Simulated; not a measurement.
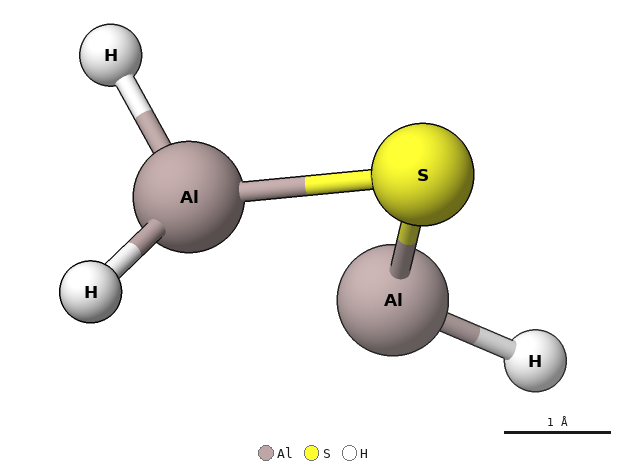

A ball-and-stick model of a molecule.

Charge −1, singlet. The computed structure is the end point of a PBE0-D4/def2-TZVPD optimisation. No frequency run is at hand to confirm it as a minimum.

Count the atoms of each element.

Answer. Al2H3S(-), 6 atoms: 2 aluminium, 3 hydrogen and 1 sulfur.

What is the point group of this geometry?

Answer. Cs.

How many atoms are distinct by symmetry?

Answer. 5: 1 Al, 1 Al, 1 S, 2 H, 1 H.

Cost: the PBE0-D4/def2-TZVPD relaxation behind this (6 atoms in its input) took 88 s of wall time on 2 threads of Intel Xeon Platinum 8488C. The host was shared, and the program was a development build.
